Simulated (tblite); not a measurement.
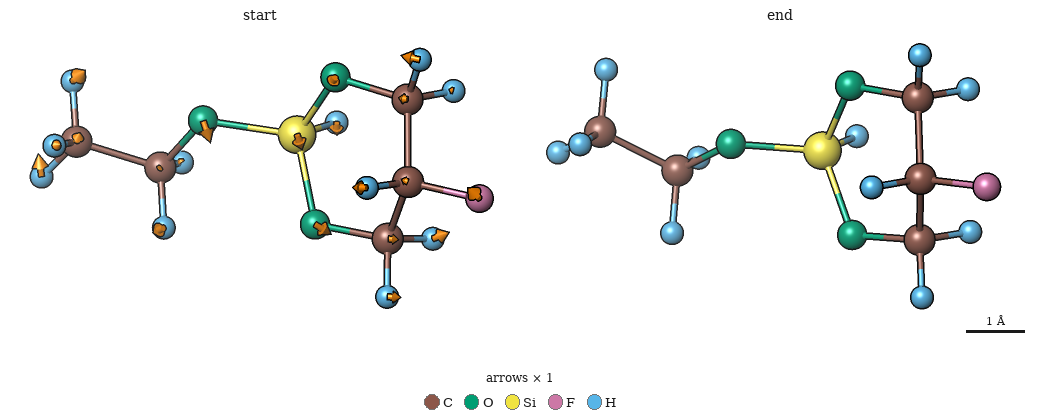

The structure of C5H11FO3Si before (left) and after (right) a relaxation, at one scale. The orange arrows give the displacements, at their true length.

A ball-and-stick model, seen at a tilt.

These are results of tblite 0.8.0, GFN2-xTB geometry optimisation, gas phase, not measurements. 

### Summarise the run.

The largest move after the best rigid fit is that of an H atom, 0.48 Å. Largest moves by element: H 0.48 Å, O 0.43 Å, F 0.40 Å, Si 0.33 Å, C 0.25 Å. Near-neighbour distances that change, for instance: O–Si 1.658 → 1.595 Å, C–O 1.430 → 1.392 Å, H–Si 1.497 → 1.462 Å, O–Si 1.669 → 1.637 Å. Among the angles between lasting bonds that change: C–O–Si 119.3° → 128.4°, O–Si–O 111.8° → 103.3°, O–Si–H 110.5° → 114.5°. Among other motions, torsion angles change about O–Si by about 20°. The energy falls by 26.1 kJ/mol in 104 geometry steps.

The GFN2-xTB geometry optimisation behind this (21 atoms in its input) took 1.5 s of wall time on one thread of Arm Neoverse N1, with a peak memory of 0.18 GiB. The host was shared with other jobs.
